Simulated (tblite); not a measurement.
## Energy and gradient calculation of C2H7NOSi

The run: energy and gradient calculation of C2H7NOSi. Method and program: IPEA1-xTB, R-SCC (tblite 0.8.0).

The geometry: force field.

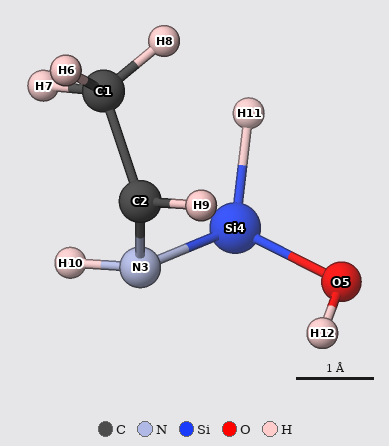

Fig. 1: The input geometry (ball-and-stick view, seen at an oblique angle; atoms are numbered from 1 in the order of the input).

Input file (run.py)
```python
# IPEA1-xTB energy and gradient
import json
import numpy as np
from tblite.interface import Calculator
from rdkit import Chem

mol = Chem.MolFromMolFile("molecule.sdf", removeHs=False, sanitize=False)
symbols = [a.GetSymbol() for a in mol.GetAtoms()]
numbers = np.array([a.GetAtomicNum() for a in mol.GetAtoms()])
positions = mol.GetConformer().GetPositions() / 0.529177210903

calculator = Calculator("IPEA1-xTB", numbers, positions, charge=0, uhf=0)
sp = calculator.singlepoint()

print(f"E(total): {sp.get('energy') * 627.5095:.8f} kcal/mol")
eps = np.atleast_2d(sp.get("orbital-energies")) * 27.211386
occ = np.atleast_2d(sp.get("orbital-occupations"))
filled = occ.sum(axis=0) if eps.shape[0] == 1 else occ[0]
homo = np.nonzero(filled > 0.5)[0].max()
print(f"HOMO {eps[0, homo]:.4f} eV")
if homo + 1 < eps.shape[1]:
    print(f"LUMO {eps[0, homo + 1]:.4f} eV, gap {eps[0, homo + 1] - eps[0, homo]:.4f} eV")
mu = sp.get("dipole") * 2.541746
print(f"dipole: {np.linalg.norm(mu):.4f} D, components " + " ".join(f"{c:.4f}" for c in mu))
q = sp.get("charges")
g = sp.get("gradient")
print("atom     charge      dE/dx        dE/dy        dE/dz   (Eh/bohr)")
for i, s in enumerate(symbols):
    print(f"{s:<2}{i + 1:<3} {q[i]:9.4f} {g[i, 0]:12.7f} {g[i, 1]:12.7f} {g[i, 2]:12.7f}")
print(f"gradient norm {np.linalg.norm(g):.6f} Eh/bohr")
out = {k: np.asarray(sp.get(k)).tolist() for k in ("energy", "gradient", "charges", "dipole", "orbital-energies", "orbital-occupations")}
out.update(symbols=symbols, positions=(positions * 0.529177210903).tolist())
json.dump(out, open("results.json", "w"))
```

File molecule.sdf
```

     RDKit          3D

 12 11  0  0  0  0  0  0  0  0999 V2000
   -0.9092   -0.0171    1.3027 C   0  0  0  0  0  0  0  0  0  0  0  0
   -0.5624    0.6958   -0.0044 C   0  0  0  0  0  0  0  0  0  0  0  0
    0.7712    0.9214   -0.3085 N   0  0  0  0  0  0  0  0  0  0  0  0
    1.3632   -0.5512   -0.7034 Si  0  0  0  0  0  4  0  0  0  0  0  0
    0.9327   -0.7816   -2.3232 O   0  0  0  0  0  0  0  0  0  0  0  0
   -1.9174    0.4581    1.6165 H   0  0  0  0  0  0  0  0  0  0  0  0
   -0.2050    0.2154    2.0938 H   0  0  0  0  0  0  0  0  0  0  0  0
   -1.0574   -1.0340    1.1622 H   0  0  0  0  0  0  0  0  0  0  0  0
   -1.2090    0.4225   -0.7772 H   0  0  0  0  0  0  0  0  0  0  0  0
    1.3067    1.3080    0.5263 H   0  0  0  0  0  0  0  0  0  0  0  0
    0.9513   -1.7363    0.1515 H   0  0  0  0  0  0  0  0  0  0  0  0
    0.6122    0.0439   -2.7022 H   0  0  0  0  0  0  0  0  0  0  0  0
  2  1  1  0
  3  2  1  0
  4  3  1  0
  5  4  2  0
  6  1  1  0
  7  1  1  0
  8  1  1  0
  9  2  1  0
 10  3  1  0
 11  4  1  0
 12  5  1  0
M  CHG  2   2  -1   5   1
M  END
$$$$
```

Hardware: 1 thread of Intel Xeon (Granite Rapids), 64 GiB of memory available, shared host.

Command:
```bash
python run.py
```

What the program printed
```
------------------------------------------------------------
  cycle        total energy    energy error   density error
------------------------------------------------------------
      1     -18.57587395892  -1.8818689E+01   5.1257403E-01
      2     -18.52990865279   4.5965306E-02   4.5275438E-01
      3     -18.76287312332  -2.3296447E-01   2.5802785E-01
      4     -18.81444307291  -5.1569950E-02   2.5534193E-01
      5     -19.10416739185  -2.8972432E-01   8.6440671E-02
      6     -19.14657500511  -4.2407613E-02   5.4237670E-02
      7     -19.16609470366  -1.9519699E-02   1.4110124E-02
      8     -19.16685318527  -7.5848161E-04   3.6632683E-03
      9     -19.16692622040  -7.3035134E-05   1.6084046E-03
     10     -19.16693884489  -1.2624493E-05   1.1067523E-03
     11     -19.16694633004  -7.4851442E-06   3.2280155E-04
     12     -19.16694679836  -4.6832563E-07   5.2775302E-05
     13     -19.16694680105  -2.6887790E-09   4.0465912E-05
     14     -19.16694681216  -1.1107357E-08   9.4454412E-06
------------------------------------------------------------

 total:                                   0.007 sec
E(total): -12027.44121063 kcal/mol
HOMO -8.8109 eV
LUMO -8.0024 eV, gap 0.8085 eV
dipole: 3.8504 D, components -2.6734 1.3708 2.4082
atom     charge      dE/dx        dE/dy        dE/dz   (Eh/bohr)
C 1     -0.0556    0.0451238   -0.0995390   -0.0055031
C 2      0.0294   -0.0290647    0.0305852   -0.0498487
N 3     -0.2531   -0.0017812   -0.0988584   -0.0702005
Si4      0.1944   -0.0150209    0.1075526    0.0714940
O 5     -0.3450   -0.0107629   -0.0125396   -0.0562635
H 6      0.0207   -0.0331156    0.0225605    0.0049974
H 7      0.0322   -0.0049632    0.0034994    0.0002284
H 8      0.0540    0.0073809    0.0478093    0.0049865
H 9      0.0483    0.0158174    0.0074100    0.0317128
H 10     0.1410    0.0283378    0.0006800    0.0314779
H 11    -0.0745   -0.0015390   -0.0211932    0.0259883
H 12     0.2080   -0.0004125    0.0120332    0.0109306
gradient norm 0.244573 Eh/bohr
```

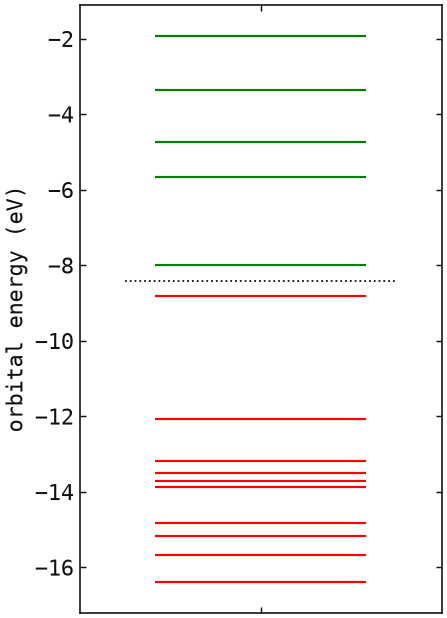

Fig. 2: Orbital energies near the frontier; the dotted line parts filled from empty levels, and levels within 0.02 eV of each other stand side by side. Highest filled −8.81 eV, lowest empty −8.00 eV, 0.81 eV apart.

Key numbers

```tsv
quantity	value
outcome	converged
total energy	−19.166947 hartree
basis functions	43
largest force	6.686 eV/Å
HOMO	−8.81 eV
LUMO	−8.00 eV
dipole moment	3.85 D
peak memory	0.11 GiB
```

Cost: the tblite run behind this (12 atoms in its input) needed 0.16 s of wall time on one thread of Intel Xeon 6975P-C (Granite Rapids). The machine was shared with other jobs.
